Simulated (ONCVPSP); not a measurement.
# An ONCV potential for nickel, from input to tests

Aim: build the potential from the settings below, then test how well it stands in for the atom: other configurations, scattering, ghost states and the plane-wave cutoff that it needs.

Program: ONCVPSP 4.0.1.1 (patched build). Reference atom: PBE, scalar-relativistic, spherical and spin-unpolarised. All values are calculated.

**1. Starting point**

Typed settings, in words:

```
element                 : nickel (Ni, Z = 28)
type                    : optimised norm-conserving Vanderbilt (ONCV)
frozen core             : [Ne]
valence charge          : 18
reference configuration : 3s2 3p6 3d8 4s1.75 4p0.25
partial waves           : 3s+4s: rc 1.20 bohr, ncon 3, nbas 6, qcut 12.7 1/bohr, 2 projectors; 3p+4p: rc 1.10 bohr, ncon 4, nbas 8, qcut 10.6 1/bohr, 2 projectors; 3d: rc 0.80 bohr, ncon 4, nbas 8, qcut 13.5 1/bohr, 2 projectors, debl 0.6 Ha; f scattering state at 0.03 Ha: rc 1.30 bohr, ncon 4, nbas 8, qcut 7.6 1/bohr, 1 projector
local potential         : polynomial inside 0.55 bohr (lpopt 5, dvloc0 0 Ha)
core correction         : polynomial model core, fcfact 0.3
```

**2. The generation run**

Input file Ni.dat:

```
# ATOM AND REFERENCE CONFIGURATION
# atsym  z   nc   nv     iexc    psfile
  Ni 28.00    3    5        4      upf
#
#   n    l    f
    1    0    2.00
    2    0    2.00
    2    1    6.00
    3    0    2.00
    3    1    6.00
    3    2    8.00
    4    0    1.75
    4    1    0.25
#
# PSEUDOPOTENTIAL AND OPTIMIZATION
# lmax
    3
#
#   l,   rc,      ep,       ncon, nbas, qcut
    0    1.20    0.00    3    6   12.70
    1    1.10    0.00    4    8   10.60
    2    0.80    0.00    4    8   13.50
    3    1.30    0.03    4    8    7.60
#
# LOCAL POTENTIAL
# lloc, lpopt,  rc(5),   dvloc0
    4    5    0.55    0.00
#
# VANDERBILT-KLEINMAN-BYLANDER PROJECTORs
# l, nproj, debl
    0    2    1.60
    1    2    2.40
    2    2    0.60
    3    1    0.80
#
# MODEL CORE CHARGE
# icmod, fcfact, rcfact
    1    0.30    0.00
#
# LOG DERIVATIVE ANALYSIS
# epsh1, epsh2, depsh
   -6.00    5.00    0.04
#
# OUTPUT GRID
# rlmax, drl
    6.00    0.01
#
# TEST CONFIGURATIONS
# ncnf
    4
# nvcnf
#   n    l    f
    5
    3    0    2.00
    3    1    6.00
    3    2    8.00
    4    0    2.00
    4    1    0.00
#
    5
    3    0    2.00
    3    1    6.00
    3    2    8.00
    4    0    1.00
    4    1    0.00
#
    5
    3    0    2.00
    3    1    6.00
    3    2    8.00
    4    0    0.00
    4    1    0.00
#
    5
    3    0    2.00
    3    1    6.00
    3    2    7.00
    4    0    0.00
    4    1    0.00
#
```

On the command line:

```console
$ oncvpsp.x < Ni.dat > Ni.out
```

What the program wrote to Ni.out (without the consistency checks and plot data):

```text
ONCVPSP  (Optimized Norm-Conservinng Vanderbilt PSeudopotential)
scalar-relativistic version 4.0.1.1, modified

#   n    l    f        energy (Ha)
    1    0    2.00    -3.0181292E+02
    2    0    2.00    -3.6100539E+01
    2    1    6.00    -3.1060471E+01
    3    0    2.00    -4.1011710E+00
    3    1    6.00    -2.6433389E+00
    3    2    8.00    -3.4553566E-01
    4    0    1.75    -2.2017916E-01
    4    1    0.25    -5.4610944E-02

Reference configufation results
  iterations    38
  all-electron total energy (Ha)   -1.52049621D+03

Begin loop to  construct optimized pseudo wave functions
and semi-local pseudopoentials for all angular momenta

Calculating optimized projector #   1

 for l=   0

    Fraction of norm inside rc  0.936680
    Optimizing pswf for qcut=  12.71 a_B^-1,  ecut=  80.76 Ha
    Residual kinetic energy error=  1.31D-07 Ha

    Energy error per electron        Cutoff
         Ha          eV             Ha
         0.01000     0.27211       33.10
         0.00100     0.02721       43.93
         0.00010     0.00272       52.22
         0.00001     0.00027       58.99

Calculating optimized projector #   2

 for l=   0

    Fraction of norm inside rc  0.035896
    Optimizing pswf for qcut=  12.71 a_B^-1,  ecut=  80.76 Ha
    Residual kinetic energy error=  3.59D-09 Ha

    Energy error per electron        Cutoff
         Ha          eV             Ha
         0.01000     0.27211       19.07
         0.00100     0.02721       37.13
         0.00010     0.00272       49.00
         0.00001     0.00027       58.53

Calculating optimized projector #   1

 for l=   1

    Fraction of norm inside rc  0.853658
    Optimizing pswf for qcut=  10.60 a_B^-1,  ecut=  56.15 Ha
    Residual kinetic energy error=  4.34D-06 Ha

    Energy error per electron        Cutoff
         Ha          eV             Ha
         0.01000     0.27211       32.49
         0.00100     0.02721       41.06
         0.00010     0.00272       48.05
         0.00001     0.00027       53.91

Calculating optimized projector #   2

 for l=   1

    Fraction of norm inside rc  0.011778
    Optimizing pswf for qcut=  10.60 a_B^-1,  ecut=  56.15 Ha
    Residual kinetic energy error=  1.75D-07 Ha

    Energy error per electron        Cutoff
         Ha          eV             Ha
         0.01000     0.27211       17.92
         0.00100     0.02721       28.68
         0.00010     0.00272       37.61
         0.00001     0.00027       45.29

   Wellstate for l =  2  n =  4
     eigenvalue =   0.2545
     asymptotic potential =   0.7545
     half-point radius =  7.4242

Calculating optimized projector #   1

 for l=   2

    Fraction of norm inside rc  0.449366
    Optimizing pswf for qcut=  13.51 a_B^-1,  ecut=  91.23 Ha
    Residual kinetic energy error=  5.23D-03 Ha

    Energy error per electron        Cutoff
         Ha          eV             Ha
         0.01000     0.27211       85.29
         0.00100     0.02721      233.68
         0.00010     0.00272      370.02
         0.00001     0.00027      495.05

Calculating optimized projector #   2

 for l=   2

    Fraction of norm inside rc  0.024591
    Optimizing pswf for qcut=  13.51 a_B^-1,  ecut=  91.23 Ha
    Residual kinetic energy error=  3.12D-04 Ha

    Energy error per electron        Cutoff
         Ha          eV             Ha
         0.01000     0.27211       60.14
         0.00100     0.02721       81.66
         0.00010     0.00272      123.25
         0.00001     0.00027      421.92

   Wellstate for l =  3  n =  4
     eigenvalue =   0.0300
     asymptotic potential =   0.5300
     half-point radius = 76.2025

Calculating optimized projector #   1

 for l=   3

    Fraction of norm inside rc  0.000000
    Optimizing pswf for qcut=   7.61 a_B^-1,  ecut=  28.99 Ha
    Residual kinetic energy error=  9.34D-05 Ha

    Energy error per electron        Cutoff
         Ha          eV             Ha
         0.01000     0.27211        0.00
         0.00100     0.02721        0.06
         0.00010     0.00272       16.12

Construct Vanderbilt / Kleinmman-Bylander projectors

B matrix Hermiticity error, ll=   0
   1   2    4.2203E-04

  Orthonormal projector coefficients  3.0240E+01  3.4462E+00

B matrix Hermiticity error, ll=   1
   1   2    1.6086E-04

  Orthonormal projector coefficients  1.6726E+01  1.7275E+00

B matrix Hermiticity error, ll=   2
   1   2    3.9975E-05

  Orthonormal projector coefficients -1.2853E+02 -6.5991E+00

Model core correction analysis
  based on d2Exc/dn_idn_j

d2excae - all-electron derivatives

   -4.321850D-02   -3.977511D-02   -2.802216D-02   -1.321466D-03
   -5.450297D-04
   -3.987013D-02   -3.784718D-02   -2.697338D-02   -1.168663D-03
   -5.016868D-04
   -2.841059D-02   -2.731190D-02   -2.228033D-02   -8.058198D-04
   -3.338903D-04
   -1.566609D-03   -1.453350D-03   -1.096317D-03   -7.740731D-05
   -2.486480D-05
   -5.898002D-04   -5.548096D-04   -3.915805D-04   -2.780009D-05
   -1.073239D-05

d2excps - pseudofunction derivatives with no core correction

   -4.593714D-02   -4.074291D-02   -3.101721D-02   -1.578836D-03
   -5.998737D-04
   -4.083814D-02   -3.869213D-02   -2.998952D-02   -1.236268D-03
   -5.285309D-04
   -3.140578D-02   -3.032789D-02   -2.429038D-02   -9.550238D-04
   -4.016348D-04
   -1.823709D-03   -1.520914D-03   -1.245509D-03   -9.478625D-05
   -2.780766D-05
   -6.446399D-04   -5.816421D-04   -4.593193D-04   -3.074318D-05
   -1.151248D-05

rms 2nd derivative error    1.419249E-03

Polynomial model core charge

d2excps - pseudofunction derivatives with core correction

   -3.951655D-02   -3.812210D-02   -2.959114D-02   -1.156590D-03
   -5.229700D-04
   -3.821690D-02   -3.728397D-02   -2.905143D-02   -1.055740D-03
   -4.855145D-04
   -2.997924D-02   -2.938979D-02   -2.355760D-02   -8.554835D-04
   -3.733920D-04
   -1.401657D-03   -1.340367D-03   -1.145951D-03   -6.754894D-05
   -2.271434D-05
   -5.677203D-04   -5.386217D-04   -4.310725D-04   -2.564970D-05
   -1.027545D-05

rms 2nd derivative error    1.179263E-03

Pseudoatom total energy -170.141063

Diagnostic tests using Vanderbilt-Kleinman-Bylander pseudopotentials
  1 or more projectors used as specified by nproj input data

   l    rcore       rmatch      e in        delta e   norm test  slope test

   0   1.2063078   1.2429339  -4.1011710   0.0000030   1.0002113   1.0001989
   0   1.2063078   1.2429339  -0.2201792   0.0000072   1.0000566   1.0000449

   1   1.1027788   1.1362616  -2.6433389  -0.0000069   1.0001836   1.0002069
   1   1.1027788   1.1362616  -0.0546109   0.0000040   1.0001156   1.0000935

   2   0.8031477   0.8275330  -0.3455357   0.0000284   1.0001503   1.0001201
   2   0.8031477   0.8275330   0.2544643   0.0000068   1.0003309   1.0003309

   3   1.3038628   1.3434509   0.0300000   0.0000476   1.0000024   1.0000024

 Testing for bound ghosts
   n   l    E NL Schr. Eq   E Basis Diag.   E Cutoff

   1   0       -4.101168       -4.101124     88.11
   2   0       -0.220172       -0.033362     88.11

   2   1       -2.643346       -2.643229    249.42
   3   1       -0.054607        0.435928    249.42

   3   2       -0.345507       -0.281931    532.86

 Testing for highly-localized positive-energy ghosts
       l    <radius>/rc     E Basis Diag.   E Cutoff

       0        0.926406       12.072704     88.11  WARNING - GHOST(+)

       2        0.385329      231.328335    532.86  WARNING - GHOST(+)

       3        0.947094        5.953841    171.21  WARNING - GHOST(+)

Test configuration 0

   n   l     f        eae           eps        diff
   1   0  2.0000 -301.81291639
   2   0  2.0000  -36.10053925
   2   1  6.0000  -31.06047135
   3   0  2.0000   -4.10117101   -4.10116801    3.00D-06
   3   1  6.0000   -2.64333894   -2.64334583   -6.89D-06
   3   2  8.0000   -0.34553566   -0.34550725    2.84D-05
   4   0  1.7500   -0.22017916   -0.22017201    7.16D-06
   4   1  0.2500   -0.05461094   -0.05460699    3.95D-06

    Total energies and differences
      AE_ref= -1.52049621D+03  AE_tst= -1.52049621D+03  dif=  0.00D+00
      PS_ref= -1.70141063D+02  PS_tst= -1.70141063D+02  dif= -1.42D-13
      PSP excitation error=  1.42D-13

Test configuration 1

   n   l     f        eae           eps        diff
   1   0  2.0000 -301.79302479
   2   0  2.0000  -36.08165790
   2   1  6.0000  -31.04152425
   3   0  2.0000   -4.08135507   -4.08137018   -1.51D-05
   3   1  6.0000   -2.62346029   -2.62348430   -2.40D-05
   3   2  8.0000   -0.32611809   -0.32607882    3.93D-05
   4   0  2.0000   -0.20737762   -0.20737288    4.74D-06

    Total energies and differences
      AE_ref= -1.52049621D+03  AE_tst= -1.52053716D+03  dif= -4.10D-02
      PS_ref= -1.70141063D+02  PS_tst= -1.70182025D+02  dif= -4.10D-02
      PSP excitation error=  3.94D-06

Test configuration 2

   n   l     f        eae           eps        diff
   1   0  2.0000 -302.12970706
   2   0  2.0000  -36.41105929
   2   1  6.0000  -31.37153017
   3   0  2.0000   -4.41610021   -4.41592273    1.77D-04
   3   1  6.0000   -2.95872329   -2.95858529    1.38D-04
   3   2  8.0000   -0.65871516   -0.65873837   -2.32D-05
   4   0  1.0000   -0.48450941   -0.48447408    3.53D-05

    Total energies and differences
      AE_ref= -1.52049621D+03  AE_tst= -1.52019455D+03  dif=  3.02D-01
      PS_ref= -1.70141063D+02  PS_tst= -1.69839395D+02  dif=  3.02D-01
      PSP excitation error= -1.45D-05

Test configuration 3

psatom: WARNING lschvkbb convergence error n,l,iter=   3   1   4
ea(ii),et,emin,emax -5.917754E-02 -6.509529E-02 -6.509529E-02 -6.509529E-02
run_config: WARNING for fully non-local PS atom, stg. 1
 WARNING no output for configuration 4

Test configuration 4

psatom: WARNING lschvkbb convergence error n,l,iter=   3   1   3
ea(ii),et,emin,emax -5.460699E-02 -6.006769E-02 -6.006769E-02 -6.006769E-02
run_config: WARNING for fully non-local PS atom, stg. 1
 WARNING no output for configuration 5
```

Run time: 5 s. Hardware: 1 thread of Neoverse-V1, shared host.

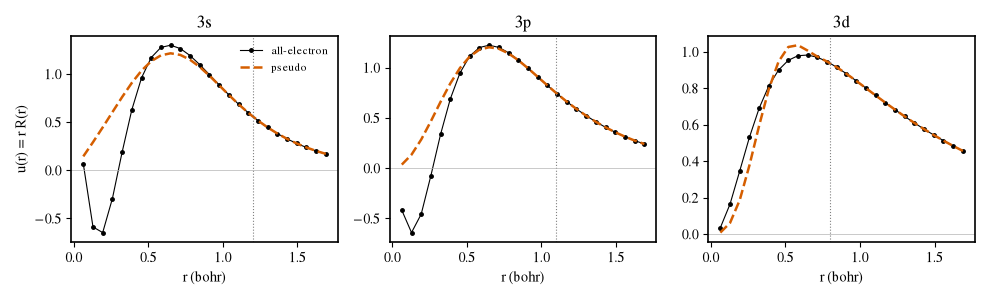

All-electron and pseudo partial waves (3s, 3p, 3d), with the matching radii dotted. The curves join 26 sampled radii, too few to resolve the innermost nodes.

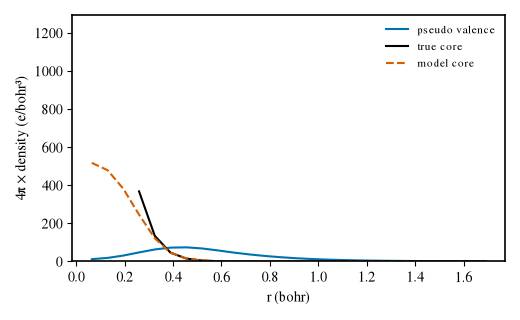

Valence density, true core and model core. The true core is left out near the nucleus, where the program caps it.

**3. Transferability, from the output's test configurations**

2 tests gave no usable energy difference (3s2 3p6 3d8 4s0 4p0; 3s2 3p6 3d7 4s0 4p0).

The tests as a table, with energies relative to 3s2 3p6 3d8 4s1.75 4p0.25.

```tsv
valence configuration	charge	ΔE all-electron (eV)	error AE − PS (meV)
3s2 3p6 3d8 4s2 4p0	0	-1.115	+0.1
3s2 3p6 3d8 4s1 4p0	+1	8.208	-0.4
```

**4. Does it scatter like the atom?**

Taken from the files of the generation run. The phase is arctan(r·R′/R) of the radial function R, unwrapped, with energies in Ha. A pole is an energy at which the radial function vanishes at the test radius. The pseudo phase is shifted by a multiple of π to meet the all-electron one at the reference energy. Levels narrower than the energy grid can be missing from the poles. The last column is the largest difference on the grid between −0.5 and +0.5 Ha.

| channel | radius (bohr) | reference (Ha) | poles AE | poles PS | window around the reference with phases within 0.05 rad (Ha) | largest difference near zero (rad) |
| --- | --- | --- | --- | --- | --- | --- |
| s | 1.22 | -0.22 | -3.30 | -3.30 | the whole range | 0.000 |
| p | 1.12 | -0.05 | -1.12 | -1.12 | the whole range | 0.000 |
| d | 0.81 | -0.35 | 4.55 | 4.55 | the whole range | 0.000 |
| f | 1.32 | 0.03 | none | none | below 3.7 | 0.000 |

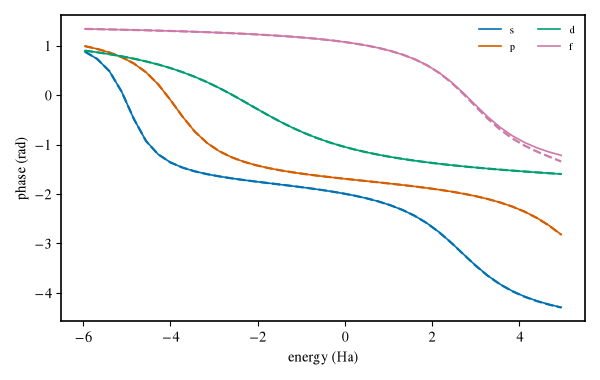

Phases by channel: all-electron solid, pseudo dashed.

**5. Convergence and ghost test**

From the same output: the cutoffs (Ha) at which the residual kinetic energy of the hardest occupied pseudo-wave falls to 1 and 0.1 mHa per electron are 234 Ha and 370 Ha.

The program's own ghost test: no bound ghost flagged; GHOST(+) flagged for s at 328.5 eV, d at 6294.8 eV, f at 162.0 eV.

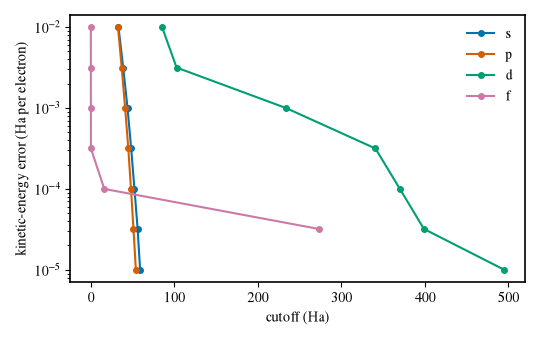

Convergence profile of the first projector's wave in each channel.

**6. What came out**

```
                                                quantity                                                 value
  cutoffs for 1 and 0.1 mHa per electron, occupied waves                                     234 Ha and 370 Ha
                                            bound ghosts                                            none found
                                          GHOST(+) flags                s at 329 eV, d at 6295 eV, f at 162 eV
                            largest test error (AE − PS)  -0.4 meV, for 3s2 3p6 3d8 4s1 4p0 (2 tests unsolved)
largest phase difference near zero energy, channels read                                             0.000 rad
 rms error of d²Exc/dn², without and with the model core                                     1.42 and 1.18 mHa
```

In words: The worst unpolarised test, 3s2 3p6 3d8 4s1 4p0, is off by 0.4 meV on 8.2 eV; by total energies transferability rates as very good where solved. Of the tests 2 gave no usable energy difference, which is a warning in itself. It counts as very hard, with 234 Ha needed at the looser tolerance. At the looser tolerance the 3d wave is the slowest; 3s needs 44 Ha. The program's ghost test flags no bound state. Near zero energy the phases of the channels with partial waves agree within 0.001 rad. The program also flags highly localised states, GHOST(+) (s, d, f). All of this concerns the isolated atom, not yet a solid.
